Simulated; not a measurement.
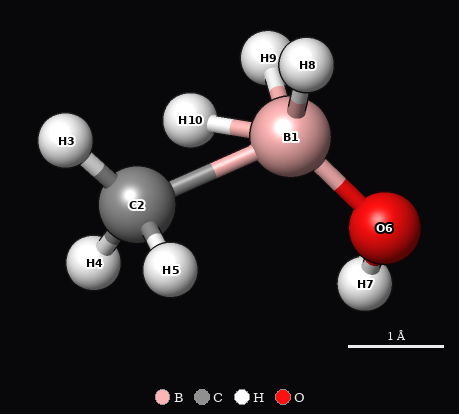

The structure as given in the input (ball-and-stick view, seen at a tilt; atoms are numbered from 1 in the order of the input). Bond lengths as drawn: B–C 1.79 Å, B–H 1.20 to 1.33 Å, B–O 1.41 Å, C–H 1.10 Å and H–O 0.96 Å.

CH₇BO: molecular dynamics (part 1 of 3)

The run: molecular dynamics of CH₇BO. Method and program: RKS PBE0-D4/cc-pVDZ.

It belongs to a series of runs on one base structure; here: dynamics from the highest image of the converged band. Figures and captions count atoms from 1; the log counts them from 0 in places.

## The program's output
```
Engine: dft, aarch64-unknown-linux-gnu
Functional definition: PBE0
  parameter a = 0.25
  parameter kappa = 0.804
  parameter beta = 0.06672455060314922
  exchange = (1 - a)*pbe_x(kappa = kappa, mu = beta*pi^2/3) + a*exact_x
  correlation = pbe_c(beta = beta)
810 factors; integrals over basis functions are off by at most 3.3e-4 eV
mean field evaluation 1: about -3863.1133 eV, gradient 5.3e1 eV
mean field evaluation 2: about -3858.9126 eV, gradient 7.0e1 eV
mean field evaluation 4: about -3868.9276 eV, gradient 2.7e0 eV
mean field evaluation 8: about -3868.9404 eV, gradient 2.1e-2 eV
mean field -3868.94043276 eV, -142.1809384419 hartree, gradient 1.9e-5 eV, S^2 0.000000; 0 other end points of the search recorded, 0 dependent functions left out
the calculation of the forces begins
reference -3868.94045615 eV, -142.1809393014 hartree; 13, 13 occupied and 64, 64 virtual orbitals, 810 factors
md step     0: t =     0.00 fs  T =   300.0 K  F+E_penalty+E_count = -3869.03832959 eV  E_kin = 0.310224 eV  conserved = -3868.72810559 eV  (23 SCF iters)
these checks for a lower state are left out or cut short: starts, cluster_reference, orbital_swaps, neighbouring_geometries, increment
810 factors; integrals over basis functions are off by at most 3.3e-4 eV
mean field evaluation 16: about -3868.9322 eV, gradient 3.2e-3 eV
mean field -3868.92862428 eV, -142.1805044883 hartree, gradient 1.6e-5 eV, S^2 0.000000; 0 other end points of the search recorded, 0 dependent functions left out
the calculation of the forces begins
reference -3868.92864770 eV, -142.1805053489 hartree; 13, 13 occupied and 64, 64 virtual orbitals, 810 factors
md step     1: t =     0.50 fs  T =   288.9 K  F+E_penalty+E_count = -3869.02651987 eV  E_kin = 0.298747 eV  conserved = -3868.72777258 eV  (24 SCF iters, 3 dispersion substeps)
[... from here on the SCF iterations and repeated set-up lines of each step are left out, up to the last step ...]
md step     2: t =     1.00 fs  T =   259.2 K  F+E_penalty+E_count = -3868.99522620 eV  E_kin = 0.268058 eV  conserved = -3868.72716832 eV  (25 SCF iters, 3 dispersion substeps)
md step     3: t =     1.50 fs  T =   219.6 K  F+E_penalty+E_count = -3868.95356237 eV  E_kin = 0.227073 eV  conserved = -3868.72648947 eV  (25 SCF iters, 3 dispersion substeps)
md step     4: t =     2.00 fs  T =   180.0 K  F+E_penalty+E_count = -3868.91200505 eV  E_kin = 0.186090 eV  conserved = -3868.72591529 eV  (25 SCF iters, 3 dispersion substeps)
md step     5: t =     2.50 fs  T =   148.9 K  F+E_penalty+E_count = -3868.87952111 eV  E_kin = 0.153947 eV  conserved = -3868.72557458 eV  (25 SCF iters, 3 dispersion substeps)
md step     6: t =     3.00 fs  T =   131.5 K  F+E_penalty+E_count = -3868.86148387 eV  E_kin = 0.135963 eV  conserved = -3868.72552053 eV  (25 SCF iters, 3 dispersion substeps)
md step     7: t =     3.50 fs  T =   128.7 K  F+E_penalty+E_count = -3868.85878094 eV  E_kin = 0.133054 eV  conserved = -3868.72572734 eV  (25 SCF iters, 3 dispersion substeps)
md step     8: t =     4.00 fs  T =   137.4 K  F+E_penalty+E_count = -3868.86817278 eV  E_kin = 0.142058 eV  conserved = -3868.72611468 eV  (25 SCF iters, 3 dispersion substeps)
md step     9: t =     4.50 fs  T =   151.8 K  F+E_penalty+E_count = -3868.88354430 eV  E_kin = 0.156962 eV  conserved = -3868.72658270 eV  (24 SCF iters, 3 dispersion substeps)
md step    10: t =     5.00 fs  T =   164.9 K  F+E_penalty+E_count = -3868.89753044 eV  E_kin = 0.170500 eV  conserved = -3868.72703035 eV  (24 SCF iters, 3 dispersion substeps)
md step    11: t =     5.50 fs  T =   170.1 K  F+E_penalty+E_count = -3868.90321042 eV  E_kin = 0.175859 eV  conserved = -3868.72735169 eV  (24 SCF iters, 3 dispersion substeps)
md step    12: t =     6.00 fs  T =   162.9 K  F+E_penalty+E_count = -3868.89586497 eV  E_kin = 0.168434 eV  conserved = -3868.72743093 eV  (25 SCF iters, 3 dispersion substeps)
md step    13: t =     6.50 fs  T =   142.7 K  F+E_penalty+E_count = -3868.87477421 eV  E_kin = 0.147599 eV  conserved = -3868.72717542 eV  (25 SCF iters, 3 dispersion substeps)
md step    14: t =     7.00 fs  T =   114.0 K  F+E_penalty+E_count = -3868.84450516 eV  E_kin = 0.117909 eV  conserved = -3868.72659608 eV  (25 SCF iters, 3 dispersion substeps)
md step    15: t =     7.50 fs  T =    85.7 K  F+E_penalty+E_count = -3868.81450573 eV  E_kin = 0.088622 eV  conserved = -3868.72588345 eV  (25 SCF iters, 3 dispersion substeps)
md step    16: t =     8.00 fs  T =    68.3 K  F+E_penalty+E_count = -3868.79601882 eV  E_kin = 0.070650 eV  conserved = -3868.72536863 eV  (25 SCF iters, 3 dispersion substeps)
md step    17: t =     8.50 fs  T =    69.4 K  F+E_penalty+E_count = -3868.79704791 eV  E_kin = 0.071719 eV  conserved = -3868.72532846 eV  (24 SCF iters, 3 dispersion substeps)
md step    18: t =     9.00 fs  T =    89.4 K  F+E_penalty+E_count = -3868.81825373 eV  E_kin = 0.092473 eV  conserved = -3868.72578079 eV  (24 SCF iters, 3 dispersion substeps)
md step    19: t =     9.50 fs  T =   122.0 K  F+E_penalty+E_count = -3868.85268746 eV  E_kin = 0.126209 eV  conserved = -3868.72647844 eV  (25 SCF iters, 3 dispersion substeps)
md step    20: t =    10.00 fs  T =   157.0 K  F+E_penalty+E_count = -3868.88945599 eV  E_kin = 0.162357 eV  conserved = -3868.72709930 eV  (24 SCF iters, 3 dispersion substeps)
md step    21: t =    10.50 fs  T =   184.9 K  F+E_penalty+E_count = -3868.91862604 eV  E_kin = 0.191195 eV  conserved = -3868.72743090 eV  (24 SCF iters, 3 dispersion substeps)
md step    22: t =    11.00 fs  T =   200.4 K  F+E_penalty+E_count = -3868.93462141 eV  E_kin = 0.207202 eV  conserved = -3868.72741968 eV  (24 SCF iters, 3 dispersion substeps)
md step    23: t =    11.50 fs  T =   203.2 K  F+E_penalty+E_count = -3868.93722887 eV  E_kin = 0.210104 eV  conserved = -3868.72712518 eV  (24 SCF iters, 3 dispersion substeps)
md step    24: t =    12.00 fs  T =   197.4 K  F+E_penalty+E_count = -3868.93077272 eV  E_kin = 0.204107 eV  conserved = -3868.72666589 eV  (24 SCF iters, 3 dispersion substeps)
md step    25: t =    12.50 fs  T =   189.6 K  F+E_penalty+E_count = -3868.92227150 eV  E_kin = 0.196087 eV  conserved = -3868.72618409 eV  (24 SCF iters, 3 dispersion substeps)
md step    26: t =    13.00 fs  T =   187.0 K  F+E_penalty+E_count = -3868.91918166 eV  E_kin = 0.193368 eV  conserved = -3868.72581366 eV  (24 SCF iters, 3 dispersion substeps)
md step    27: t =    13.50 fs  T =   195.0 K  F+E_penalty+E_count = -3868.92727917 eV  E_kin = 0.201635 eV  conserved = -3868.72564376 eV  (24 SCF iters, 3 dispersion substeps)
md step    28: t =    14.00 fs  T =   216.2 K  F+E_penalty+E_count = -3868.94924549 eV  E_kin = 0.223548 eV  conserved = -3868.72569738 eV  (24 SCF iters, 3 dispersion substeps)
md step    29: t =    14.50 fs  T =   249.8 K  F+E_penalty+E_count = -3868.98428738 eV  E_kin = 0.258346 eV  conserved = -3868.72594108 eV  (24 SCF iters, 3 dispersion substeps)
md step    30: t =    15.00 fs  T =   292.4 K  F+E_penalty+E_count = -3869.02866321 eV  E_kin = 0.302348 eV  conserved = -3868.72631481 eV  (24 SCF iters, 3 dispersion substeps)
md step    31: t =    15.50 fs  T =   338.4 K  F+E_penalty+E_count = -3869.07668932 eV  E_kin = 0.349935 eV  conserved = -3868.72675397 eV  (24 SCF iters, 3 dispersion substeps)
md step    32: t =    16.00 fs  T =   381.7 K  F+E_penalty+E_count = -3869.12189458 eV  E_kin = 0.394707 eV  conserved = -3868.72718777 eV  (24 SCF iters, 3 dispersion substeps)
md step    33: t =    16.50 fs  T =   416.6 K  F+E_penalty+E_count = -3869.15828708 eV  E_kin = 0.430753 eV  conserved = -3868.72753451 eV  (23 SCF iters, 3 dispersion substeps)
md step    34: t =    17.00 fs  T =   439.0 K  F+E_penalty+E_count = -3869.18172930 eV  E_kin = 0.454003 eV  conserved = -3868.72772598 eV  (23 SCF iters, 3 dispersion substeps)
md step    35: t =    17.50 fs  T =   447.9 K  F+E_penalty+E_count = -3869.19098155 eV  E_kin = 0.463208 eV  conserved = -3868.72777355 eV  (23 SCF iters, 3 dispersion substeps)
md step    36: t =    18.00 fs  T =   444.5 K  F+E_penalty+E_count = -3869.18746491 eV  E_kin = 0.459659 eV  conserved = -3868.72780616 eV  (22 SCF iters, 3 dispersion substeps)
md step    37: t =    18.50 fs  T =   430.7 K  F+E_penalty+E_count = -3869.17332250 eV  E_kin = 0.445366 eV  conserved = -3868.72795690 eV  (23 SCF iters, 3 dispersion substeps)
md step    38: t =    19.00 fs  T =   407.6 K  F+E_penalty+E_count = -3869.14955719 eV  E_kin = 0.421458 eV  conserved = -3868.72809871 eV  (23 SCF iters, 3 dispersion substeps)
md step    39: t =    19.50 fs  T =   377.2 K  F+E_penalty+E_count = -3869.11785625 eV  E_kin = 0.390087 eV  conserved = -3868.72776941 eV  (25 SCF iters, 3 dispersion substeps)
md step    40: t =    20.00 fs  T =   348.2 K  F+E_penalty+E_count = -3869.08672775 eV  E_kin = 0.360073 eV  conserved = -3868.72665478 eV  (24 SCF iters, 3 dispersion substeps)
md step    41: t =    20.50 fs  T =   338.2 K  F+E_penalty+E_count = -3869.07498275 eV  E_kin = 0.349702 eV  conserved = -3868.72528055 eV  (24 SCF iters, 3 dispersion substeps)
md step    42: t =    21.00 fs  T =   366.2 K  F+E_penalty+E_count = -3869.10351559 eV  E_kin = 0.378691 eV  conserved = -3868.72482493 eV  (22 SCF iters, 3 dispersion substeps)
md step    43: t =    21.50 fs  T =   437.9 K  F+E_penalty+E_count = -3869.17871402 eV  E_kin = 0.452859 eV  conserved = -3868.72585526 eV  (23 SCF iters, 3 dispersion substeps)
md step    44: t =    22.00 fs  T =   538.7 K  F+E_penalty+E_count = -3869.28467678 eV  E_kin = 0.557044 eV  conserved = -3868.72763327 eV  (23 SCF iters, 3 dispersion substeps)
md step    45: t =    22.50 fs  T =   642.7 K  F+E_penalty+E_count = -3869.39355184 eV  E_kin = 0.664570 eV  conserved = -3868.72898194 eV  (23 SCF iters, 3 dispersion substeps)
md step    46: t =    23.00 fs  T =   728.4 K  F+E_penalty+E_count = -3869.48258572 eV  E_kin = 0.753201 eV  conserved = -3868.72938463 eV  (22 SCF iters, 3 dispersion substeps)
md step    47: t =    23.50 fs  T =   786.7 K  F+E_penalty+E_count = -3869.54255401 eV  E_kin = 0.813479 eV  conserved = -3868.72907499 eV  (23 SCF iters, 3 dispersion substeps)
md step    48: t =    24.00 fs  T =   818.9 K  F+E_penalty+E_count = -3869.57532226 eV  E_kin = 0.846805 eV  conserved = -3868.72851742 eV  (23 SCF iters, 3 dispersion substeps)
md step    49: t =    24.50 fs  T =   831.0 K  F+E_penalty+E_count = -3869.58737820 eV  E_kin = 0.859358 eV  conserved = -3868.72801995 eV  (23 SCF iters, 3 dispersion substeps)
md step    50: t =    25.00 fs  T =   829.2 K  F+E_penalty+E_count = -3869.58507371 eV  E_kin = 0.857409 eV  conserved = -3868.72766490 eV  (23 SCF iters, 3 dispersion substeps)
md step    51: t =    25.50 fs  T =   817.8 K  F+E_penalty+E_count = -3869.57311544 eV  E_kin = 0.845717 eV  conserved = -3868.72739867 eV  (24 SCF iters, 3 dispersion substeps)
md step    52: t =    26.00 fs  T =   800.9 K  F+E_penalty+E_count = -3869.55533153 eV  E_kin = 0.828197 eV  conserved = -3868.72713466 eV  (24 SCF iters, 3 dispersion substeps)
md step    53: t =    26.50 fs  T =   782.4 K  F+E_penalty+E_count = -3869.53590636 eV  E_kin = 0.809103 eV  conserved = -3868.72680297 eV  (23 SCF iters, 3 dispersion substeps)
md step    54: t =    27.00 fs  T =   767.7 K  F+E_penalty+E_count = -3869.52027573 eV  E_kin = 0.793909 eV  conserved = -3868.72636681 eV  (24 SCF iters, 3 dispersion substeps)
md step    55: t =    27.50 fs  T =   763.7 K  F+E_penalty+E_count = -3869.51557329 eV  E_kin = 0.789728 eV  conserved = -3868.72584516 eV  (24 SCF iters, 3 dispersion substeps)
md step    56: t =    28.00 fs  T =   778.3 K  F+E_penalty+E_count = -3869.53021840 eV  E_kin = 0.804870 eV  conserved = -3868.72534860 eV  (24 SCF iters, 3 dispersion substeps)
md step    57: t =    28.50 fs  T =   819.1 K  F+E_penalty+E_count = -3869.57210221 eV  E_kin = 0.847006 eV  conserved = -3868.72509584 eV  (24 SCF iters, 3 dispersion substeps)
md step    58: t =    29.00 fs  T =   889.5 K  F+E_penalty+E_count = -3869.64522041 eV  E_kin = 0.919857 eV  conserved = -3868.72536337 eV  (24 SCF iters, 3 dispersion substeps)
md step    59: t =    29.50 fs  T =   985.6 K  F+E_penalty+E_count = -3869.74559004 eV  E_kin = 1.019223 eV  conserved = -3868.72636659 eV  (24 SCF iters, 3 dispersion substeps)
md step    60: t =    30.00 fs  T =  1092.9 K  F+E_penalty+E_count = -3869.85828521 eV  E_kin = 1.130161 eV  conserved = -3868.72812373 eV  (23 SCF iters, 3 dispersion substeps)
md step    61: t =    30.50 fs  T =  1186.9 K  F+E_penalty+E_count = -3869.95766685 eV  E_kin = 1.227322 eV  conserved = -3868.73034484 eV  (23 SCF iters, 3 dispersion substeps)
md step    62: t =    31.00 fs  T =  1238.1 K  F+E_penalty+E_count = -3870.01254968 eV  E_kin = 1.280243 eV  conserved = -3868.73230677 eV  (24 SCF iters, 3 dispersion substeps)
md step    63: t =    31.50 fs  T =  1223.4 K  F+E_penalty+E_count = -3869.99793416 eV  E_kin = 1.265127 eV  conserved = -3868.73280694 eV  (24 SCF iters, 3 dispersion substeps)
md step    64: t =    32.00 fs  T =  1143.3 K  F+E_penalty+E_count = -3869.91298609 eV  E_kin = 1.182303 eV  conserved = -3868.73068335 eV  (24 SCF iters, 3 dispersion substeps)
md step    65: t =    32.50 fs  T =  1034.6 K  F+E_penalty+E_count = -3869.79621673 eV  E_kin = 1.069901 eV  conserved = -3868.72631583 eV  (24 SCF iters, 3 dispersion substeps)
md step    66: t =    33.00 fs  T =   961.0 K  F+E_penalty+E_count = -3869.71644707 eV  E_kin = 0.993762 eV  conserved = -3868.72268504 eV  (23 SCF iters, 3 dispersion substeps)
md step    67: t =    33.50 fs  T =   972.3 K  F+E_penalty+E_count = -3869.72840948 eV  E_kin = 1.005469 eV  conserved = -3868.72294063 eV  (24 SCF iters, 3 dispersion substeps)
md step    68: t =    34.00 fs  T =  1065.9 K  F+E_penalty+E_count = -3869.82876454 eV  E_kin = 1.102251 eV  conserved = -3868.72651330 eV  (24 SCF iters, 3 dispersion substeps)
md step    69: t =    34.50 fs  T =  1193.0 K  F+E_penalty+E_count = -3869.96369536 eV  E_kin = 1.233648 eV  conserved = -3868.73004727 eV  (24 SCF iters, 3 dispersion substeps)
md step    70: t =    35.00 fs  T =  1300.3 K  F+E_penalty+E_count = -3870.07609484 eV  E_kin = 1.344626 eV  conserved = -3868.73146874 eV  (24 SCF iters, 3 dispersion substeps)
md step    71: t =    35.50 fs  T =  1360.4 K  F+E_penalty+E_count = -3870.13786913 eV  E_kin = 1.406804 eV  conserved = -3868.73106504 eV  (23 SCF iters, 3 dispersion substeps)
md step    72: t =    36.00 fs  T =  1372.4 K  F+E_penalty+E_count = -3870.14905912 eV  E_kin = 1.419139 eV  conserved = -3868.72992037 eV  (24 SCF iters, 3 dispersion substeps)
md step    73: t =    36.50 fs  T =  1348.5 K  F+E_penalty+E_count = -3870.12318524 eV  E_kin = 1.394439 eV  conserved = -3868.72874646 eV  (24 SCF iters, 3 dispersion substeps)
md step    74: t =    37.00 fs  T =  1304.1 K  F+E_penalty+E_count = -3870.07632487 eV  E_kin = 1.348585 eV  conserved = -3868.72774032 eV  (24 SCF iters, 3 dispersion substeps)
md step    75: t =    37.50 fs  T =  1253.7 K  F+E_penalty+E_count = -3870.02331012 eV  E_kin = 1.296450 eV  conserved = -3868.72686051 eV  (24 SCF iters, 3 dispersion substeps)
md step    76: t =    38.00 fs  T =  1210.3 K  F+E_penalty+E_count = -3869.97763198 eV  E_kin = 1.251565 eV  conserved = -3868.72606733 eV  (24 SCF iters, 3 dispersion substeps)
md step    77: t =    38.50 fs  T =  1185.7 K  F+E_penalty+E_count = -3869.95157620 eV  E_kin = 1.226154 eV  conserved = -3868.72542242 eV  (24 SCF iters, 3 dispersion substeps)
md step    78: t =    39.00 fs  T =  1189.5 K  F+E_penalty+E_count = -3869.95506914 eV  E_kin = 1.230004 eV  conserved = -3868.72506481 eV  (24 SCF iters, 3 dispersion substeps)
md step    79: t =    39.50 fs  T =  1226.6 K  F+E_penalty+E_count = -3869.99350838 eV  E_kin = 1.268380 eV  conserved = -3868.72512795 eV  (24 SCF iters, 3 dispersion substeps)
md step    80: t =    40.00 fs  T =  1295.9 K  F+E_penalty+E_count = -3870.06572578 eV  E_kin = 1.340047 eV  conserved = -3868.72567846 eV  (24 SCF iters, 3 dispersion substeps)
md step    81: t =    40.50 fs  T =  1388.9 K  F+E_penalty+E_count = -3870.16298293 eV  E_kin = 1.436261 eV  conserved = -3868.72672212 eV  (23 SCF iters, 3 dispersion substeps)
md step    82: t =    41.00 fs  T =  1490.0 K  F+E_penalty+E_count = -3870.26904422 eV  E_kin = 1.540815 eV  conserved = -3868.72822910 eV  (24 SCF iters, 3 dispersion substeps)
md step    83: t =    41.50 fs  T =  1577.3 K  F+E_penalty+E_count = -3870.36110903 eV  E_kin = 1.631029 eV  conserved = -3868.73007986 eV  (22 SCF iters, 3 dispersion substeps)
md step    84: t =    42.00 fs  T =  1625.2 K  F+E_penalty+E_count = -3870.41248513 eV  E_kin = 1.680619 eV  conserved = -3868.73186624 eV  (23 SCF iters, 3 dispersion substeps)
md step    85: t =    42.50 fs  T =  1612.2 K  F+E_penalty+E_count = -3870.39979254 eV  E_kin = 1.667144 eV  conserved = -3868.73264816 eV  (22 SCF iters, 3 dispersion substeps)
md step    86: t =    43.00 fs  T =  1534.0 K  F+E_penalty+E_count = -3870.31744261 eV  E_kin = 1.586275 eV  conserved = -3868.73116757 eV  (23 SCF iters, 3 dispersion substeps)
md step    87: t =    43.50 fs  T =  1419.4 K  F+E_penalty+E_count = -3870.19485120 eV  E_kin = 1.467724 eV  conserved = -3868.72712684 eV  (23 SCF iters, 3 dispersion substeps)
md step    88: t =    44.00 fs  T =  1329.1 K  F+E_penalty+E_count = -3870.09722889 eV  E_kin = 1.374389 eV  conserved = -3868.72283955 eV  (23 SCF iters, 3 dispersion substeps)
md step    89: t =    44.50 fs  T =  1322.4 K  F+E_penalty+E_count = -3870.08953208 eV  E_kin = 1.367498 eV  conserved = -3868.72203427 eV  (22 SCF iters, 3 dispersion substeps)
md step    90: t =    45.00 fs  T =  1410.2 K  F+E_penalty+E_count = -3870.18375000 eV  E_kin = 1.458248 eV  conserved = -3868.72550201 eV  (23 SCF iters, 3 dispersion substeps)
md step    91: t =    45.50 fs  T =  1545.2 K  F+E_penalty+E_count = -3870.32794050 eV  E_kin = 1.597870 eV  conserved = -3868.73007076 eV  (23 SCF iters, 3 dispersion substeps)
md step    92: t =    46.00 fs  T =  1661.2 K  F+E_penalty+E_count = -3870.45041194 eV  E_kin = 1.717789 eV  conserved = -3868.73262327 eV  (22 SCF iters, 3 dispersion substeps)
md step    93: t =    46.50 fs  T =  1715.2 K  F+E_penalty+E_count = -3870.50627341 eV  E_kin = 1.773673 eV  conserved = -3868.73259996 eV  (23 SCF iters, 3 dispersion substeps)
md step    94: t =    47.00 fs  T =  1700.4 K  F+E_penalty+E_count = -3870.48932698 eV  E_kin = 1.758351 eV  conserved = -3868.73097615 eV  (22 SCF iters, 3 dispersion substeps)
md step    95: t =    47.50 fs  T =  1635.2 K  F+E_penalty+E_count = -3870.41978028 eV  E_kin = 1.690960 eV  conserved = -3868.72882012 eV  (24 SCF iters, 3 dispersion substeps)
md step    96: t =    48.00 fs  T =  1548.7 K  F+E_penalty+E_count = -3870.32826637 eV  E_kin = 1.601429 eV  conserved = -3868.72683725 eV  (24 SCF iters, 3 dispersion substeps)
md step    97: t =    48.50 fs  T =  1468.8 K  F+E_penalty+E_count = -3870.24431744 eV  E_kin = 1.518888 eV  conserved = -3868.72542899 eV  (24 SCF iters, 3 dispersion substeps)
md step    98: t =    49.00 fs  T =  1416.4 K  F+E_penalty+E_count = -3870.18946458 eV  E_kin = 1.464709 eV  conserved = -3868.72475605 eV  (24 SCF iters, 3 dispersion substeps)
md step    99: t =    49.50 fs  T =  1401.7 K  F+E_penalty+E_count = -3870.17426628 eV  E_kin = 1.449515 eV  conserved = -3868.72475102 eV  (25 SCF iters, 3 dispersion substeps)
md step   100: t =    50.00 fs  T =  1425.2 K  F+E_penalty+E_count = -3870.19899488 eV  E_kin = 1.473804 eV  conserved = -3868.72519074 eV  (25 SCF iters, 3 dispersion substeps)
md step   101: t =    50.50 fs  T =  1480.5 K  F+E_penalty+E_count = -3870.25683166 eV  E_kin = 1.530990 eV  conserved = -3868.72584201 eV  (22 SCF iters, 3 dispersion substeps)
md step   102: t =    51.00 fs  T =  1557.7 K  F+E_penalty+E_count = -3870.33737099 eV  E_kin = 1.610780 eV  conserved = -3868.72659061 eV  (24 SCF iters, 3 dispersion substeps)
md step   103: t =    51.50 fs  T =  1645.0 K  F+E_penalty+E_count = -3870.42850170 eV  E_kin = 1.701028 eV  conserved = -3868.72747329 eV  (24 SCF iters, 3 dispersion substeps)
md step   104: t =    52.00 fs  T =  1728.7 K  F+E_penalty+E_count = -3870.51618448 eV  E_kin = 1.787580 eV  conserved = -3868.72860482 eV  (24 SCF iters, 3 dispersion substeps)
md step   105: t =    52.50 fs  T =  1792.2 K  F+E_penalty+E_count = -3870.58324806 eV  E_kin = 1.853229 eV  conserved = -3868.73001940 eV  (24 SCF iters, 3 dispersion substeps)
md step   106: t =    53.00 fs  T =  1816.3 K  F+E_penalty+E_count = -3870.60962179 eV  E_kin = 1.878183 eV  conserved = -3868.73143888 eV  (24 SCF iters, 3 dispersion substeps)
md step   107: t =    53.50 fs  T =  1784.5 K  F+E_penalty+E_count = -3870.57738246 eV  E_kin = 1.845330 eV  conserved = -3868.73205200 eV  (23 SCF iters, 3 dispersion substeps)
md step   108: t =    54.00 fs  T =  1694.8 K  F+E_penalty+E_count = -3870.48321512 eV  E_kin = 1.752507 eV  conserved = -3868.73070777 eV  (23 SCF iters, 3 dispersion substeps)
```

The PBE0-D4/cc-pVDZ dynamics run behind this (10 atoms in its input) took 3.8 min of wall time on 2 threads of Arm Neoverse V1, with a peak memory of 0.15 GiB. Launch command: `dft run input.yaml --threads 2 --pin off --max-ram 3072MiB --backend cpu --events-out ev --progress --plain --runs-dir out`. The host was shared, and the program was a development build.
